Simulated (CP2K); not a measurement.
# C5H10 (3-methyl-1-butene) at HF/3-21G

What is the energy change on altering one bond length of C5H10 (3-methyl-1-butene) at HF/3-21G? 

Program for the calculation: CP2K 2026.2.

6 further runs of the same task are left out: 3 that didn't finish, 3 set aside as unsound or not needed.

## (1) The structure to begin with

C5H10: 15 atoms, total charge 0, spin state singlet. SMILES: `C=CC(C)C`. The shape is that of a PBE0-D4/def2-TZVP optimisation. This is one conformer, not always the lowest.

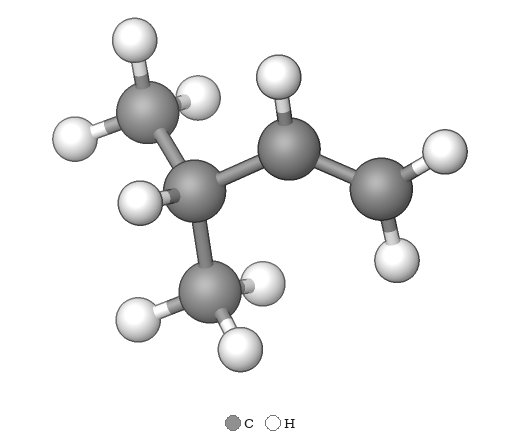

Viewed from a chosen angle; carbon grey, hydrogen white.

## (2) The energy at HF/3-21G

Input file molecule.xyz:

```xyz
15

C     -1.650600     0.611500     1.131300
C     -0.550400    -0.127700     1.102700
C      0.571800    -0.035700     0.113600
C      0.789600    -1.393500    -0.552500
C      0.391400     1.059600    -0.922200
H     -2.409300     0.455700     1.889300
H     -1.838800     1.396700     0.407500
H     -0.426900    -0.902500     1.858500
H      1.480200     0.189200     0.691400
H      0.944200    -2.181400     0.188800
H      1.663700    -1.370700    -1.208000
H     -0.080500    -1.667700    -1.155400
H      0.280400     2.041400    -0.456600
H     -0.494200     0.875200    -1.537200
H      1.255500     1.099700    -1.589100
```

Input file job.inp:

```
&global
    project job
    run_type ENERGY
    print_level MEDIUM
&end
&force_eval
    method QS
    &dft
        basis_set_file_name ./3_21g.basis
        potential_file_name POTENTIAL
        charge 0
        multiplicity 1
        &qs
            method GAPW
            eps_default 1.0E-10
        &end
        &mgrid
            cutoff 280
            rel_cutoff 50
            ngrids 4
        &end
        &poisson
            periodic NONE
            poisson_solver MULTIPOLE
        &end
        &scf
            scf_guess ATOMIC
            eps_scf 1.0E-07
            max_scf 150
            added_mos 10
            &diagonalization
                algorithm STANDARD
            &end
            &mixing
                method DIRECT_P_MIXING
                alpha 0.4
            &end
        &end
        &xc
            &xc_functional NONE
            &end
            &hf
                fraction 1
                &screening
                    eps_schwarz 1.0E-10
                    screen_on_initial_p F
                &end
                &interaction_potential
                    potential_type COULOMB
                &end
                &memory
                    max_memory 1050
                &end
            &end
        &end
        &print
            &moments
                periodic F
                reference COM
                max_moment 1
            &end
            &mo ON
                energies T
                occupation_numbers T
                ndigits 6
                &each
                    qs_scf 0
                &end
                add_last NUMERIC
            &end
            &lowdin ON
            &end
            &hirshfeld OFF
            &end
            &mo_molden ON
                ndigits 8
            &end
        &end
    &end
    &subsys
        &cell
            abc [angstrom] 11.1 11.2 10.5
            periodic NONE
        &end
        &topology
            coord_file_name molecule.xyz
            coord_file_format XYZ
            &center_coordinates
            &end
        &end
        &kind C
            basis_set 3-21G
            potential ALL
            lebedev_grid 194
            radial_grid 100
        &end
        &kind H
            basis_set 3-21G
            potential ALL
            lebedev_grid 194
            radial_grid 100
        &end
    &end
&end
```

Run with:

```console
OMP_NUM_THREADS=1 cp2k.psmp -i job.inp > job.out 2>&1
```

Output, cut to the lines that bear on the results:

```text
CP2K| version string:                                       CP2K version 2026.2
[...]
 GLOBAL| Method name                                                        CP2K
[...]
 GLOBAL| Run type                                                         ENERGY
[...]
 DFT| Spin restricted Kohn-Sham (RKS) calculation                            RKS
 DFT| Multiplicity                                                             1
[...]
 DFT| Charge                                                                   0
[...]
 QS| Method:                                                                GAPW
[...]
 QS| Density cutoff [a.u.]:                                                140.0
[...]
 QS| Relative density cutoff [a.u.]:                                        25.0
[...]
                             - Atoms:                                         15
[...]
                             - Spherical basis functions:                     65
[...]
 Number of electrons:                                                         40
[...]
     1 P_Mix/Diag. 0.40E+00    1.0     0.56168991      -196.0211506539 -1.96E+02
[...]
    16 DIIS/Diag.  0.52E-07    0.4     0.00000003      -194.0632701649 -1.14E-13
  *** SCF run converged in    16 steps ***
[...]
  Overlap energy of the core charge distribution:               0.00001422238054
  Self energy of the core charge distribution:               -159.66847268394997
  Core Hamiltonian energy:                                    -30.79722920101514
  Hartree energy:                                              66.41497408131843
  Exchange-correlation energy:                                  0.00000000000000
  Hartree-Fock Exchange energy:                               -29.34623450315026
[...]
                     Mulliken Population Analysis
 #  Atom  Element  Kind  Atomic population                           Net charge
       1     C        1          6.433183                             -0.433183
       2     C        1          6.158849                             -0.158849
       3     C        1          6.377179                             -0.377179
       4     C        1          6.539792                             -0.539792
       5     C        1          6.550932                             -0.550932
       6     H        2          0.792344                              0.207656
       7     H        2          0.792328                              0.207672
       8     H        2          0.784194                              0.215806
       9     H        2          0.770961                              0.229039
      10     H        2          0.804198                              0.195802
      11     H        2          0.801917                              0.198083
      12     H        2          0.796604                              0.203396
[...]
  Dipole moment [Debye]
    X=  0.3014058E+00 Y= -0.1171835E+00 Z= -0.1133647E+00  Total=      0.3426791
 ENERGY| Total FORCE_EVAL ( QS ) energy [hartree]           -194.063270164929889
[...]
```

Wall time 7.8 s (1 thread of Arm Neoverse V1, shared host); peak memory 0.66 GiB.

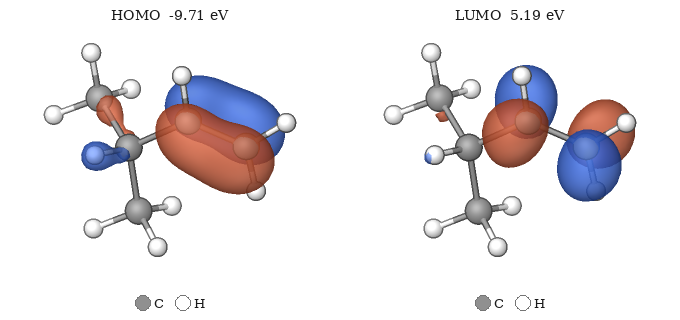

Frontier orbitals of this run, surfaces at ±0.2 Å^-3/2.

## (3) The distorted shape, same level

Input file molecule.inp:

```
&GLOBAL
 PROJECT molecule
 RUN_TYPE ENERGY
 PRINT_LEVEL MEDIUM
&END GLOBAL

&FORCE_EVAL
 METHOD Quickstep
 &DFT
  BASIS_SET_FILE_NAME ./3_21g.basis
  POTENTIAL_FILE_NAME POTENTIAL
  &QS
   METHOD GAPW
   EPS_DEFAULT 1.0E-10
  &END QS
  ! real-space grids
  &MGRID
   CUTOFF 280
   REL_CUTOFF 50
   NGRIDS 4
  &END MGRID
  ! isolated system
  &POISSON
   PERIODIC NONE
   POISSON_SOLVER MULTIPOLE
  &END POISSON
  &SCF
   SCF_GUESS ATOMIC
   EPS_SCF 1.0E-07
   MAX_SCF 150
   ADDED_MOS 3
   &DIAGONALIZATION
    ALGORITHM STANDARD
   &END DIAGONALIZATION
   &MIXING
    METHOD DIRECT_P_MIXING
    ALPHA 0.4
   &END MIXING
  &END SCF
  &XC
   &XC_FUNCTIONAL NONE
   &END XC_FUNCTIONAL
   ! exact exchange
   &HF
    FRACTION 1
    &SCREENING
     EPS_SCHWARZ 1.0E-10
    &END SCREENING
    &MEMORY
     MAX_MEMORY 1050
    &END MEMORY
   &END HF
  &END XC
  &PRINT
   &MOMENTS
    PERIODIC F
    REFERENCE COM
    MAX_MOMENT 1
   &END MOMENTS
   &MO ON
    ENERGIES T
    OCCUPATION_NUMBERS T
    NDIGITS 6
    &EACH
     QS_SCF 0
    &END EACH
    ADD_LAST NUMERIC
   &END MO
   &LOWDIN ON
   &END LOWDIN
   &HIRSHFELD OFF
   &END HIRSHFELD
  &END PRINT
 &END DFT
 ! atoms, cell and kinds
 &SUBSYS
  ! vacuum box
  &CELL
   ABC 11.2 12.3 10.6
   PERIODIC NONE
  &END CELL
  &COORD
   C     -1.824843     1.697759     1.664190
   C     -0.724643     0.958559     1.635590
   C      0.397557     1.050559     0.646490
   C      0.789600    -1.393500    -0.552500
   C      0.217157     2.145859    -0.389310
   H     -2.583543     1.541959     2.422190
   H     -2.013043     2.482959     0.940390
   H     -0.601143     0.183759     2.391390
   H      1.305957     1.275459     1.224290
   H      0.944200    -2.181400     0.188800
   H      1.663700    -1.370700    -1.208000
   H     -0.080500    -1.667700    -1.155400
   H      0.106157     3.127659     0.076290
   H     -0.668443     1.961459    -1.004310
   H      1.081257     2.185959    -1.056210
  &END COORD
  &TOPOLOGY
   &CENTER_COORDINATES
   &END CENTER_COORDINATES
  &END TOPOLOGY
  &KIND C
   BASIS_SET 3-21G
   POTENTIAL ALL
   LEBEDEV_GRID 194
   RADIAL_GRID 100
  &END KIND
  &KIND H
   BASIS_SET 3-21G
   POTENTIAL ALL
   LEBEDEV_GRID 194
   RADIAL_GRID 100
  &END KIND
 &END SUBSYS
&END FORCE_EVAL
```

Run with:

```console
OMP_NUM_THREADS=1 cp2k.psmp -i molecule.inp > molecule.out 2>&1
```

Output, cut to the lines that bear on the results:

```text
CP2K| version string:                                       CP2K version 2026.2
[...]
 GLOBAL| Method name                                                        CP2K
[...]
 GLOBAL| Run type                                                         ENERGY
[...]
 DFT| Spin restricted Kohn-Sham (RKS) calculation                            RKS
 DFT| Multiplicity                                                             1
[...]
 DFT| Charge                                                                   0
[...]
 QS| Method:                                                                GAPW
[...]
 QS| Density cutoff [a.u.]:                                                140.0
[...]
 QS| Relative density cutoff [a.u.]:                                        25.0
[...]
                             - Atoms:                                         15
[...]
                             - Spherical basis functions:                     65
[...]
 Number of electrons:                                                         40
[...]
     1 P_Mix/Diag. 0.40E+00    0.9     0.54320699      -195.2510536042 -1.95E+02
[...]
    17 DIIS/Diag.  0.13E-06    0.4     0.00000003      -193.8826284562 -8.53E-14
  *** SCF run converged in    17 steps ***
[...]
  Overlap energy of the core charge distribution:               0.00001416224180
  Self energy of the core charge distribution:               -159.66847268394997
  Core Hamiltonian energy:                                    -31.35344938300384
  Hartree energy:                                              66.96283922445187
  Exchange-correlation energy:                                  0.00000000000000
  Hartree-Fock Exchange energy:                               -29.07628963007834
[...]
  Dipole moment [Debye]
    X=  0.1350723E-01 Y=  0.4258662E+00 Z=  0.7186021E-01  Total=      0.4320977
 ENERGY| Total FORCE_EVAL ( QS ) energy [hartree]           -193.882628456241889
[...]
```

Run time: 8.4 s. Hardware: 1 thread of Arm Neoverse V1, shared host; peak memory 0.68 GiB.

## (4) Results

Level: HF/3-21G.

```
                                                         quantity          value
                                        first shape: total energy  -194.06327 Eh
                                       first shape: dipole moment         0.34 D
                                         first shape: HOMO energy       -9.71 eV
                                         first shape: LUMO energy        5.19 eV
                                       first shape: HOMO–LUMO gap       14.90 eV
                                    distorted shape: total energy  -193.88263 Eh
                                   distorted shape: dipole moment         0.43 D
                                     distorted shape: HOMO energy       -7.57 eV
                                     distorted shape: LUMO energy        1.62 eV
                                   distorted shape: HOMO–LUMO gap        9.18 eV
energy change with the C3–C4 bond stretched from 1.528 to 2.750 Å       4.916 eV
```

In words: One bond (distorted shape) is far stretched, which a spin-restricted single reference describes badly; a broken-symmetry solution may lie lower. With the C3–C4 bond stretched from 1.528 to 2.750 Å the energy rises by 4.92 eV (474 kJ/mol). The first shape isn't relaxed at this level, so the change isn't measured from a minimum. A restricted reference can't describe the breaking bond well at this length.
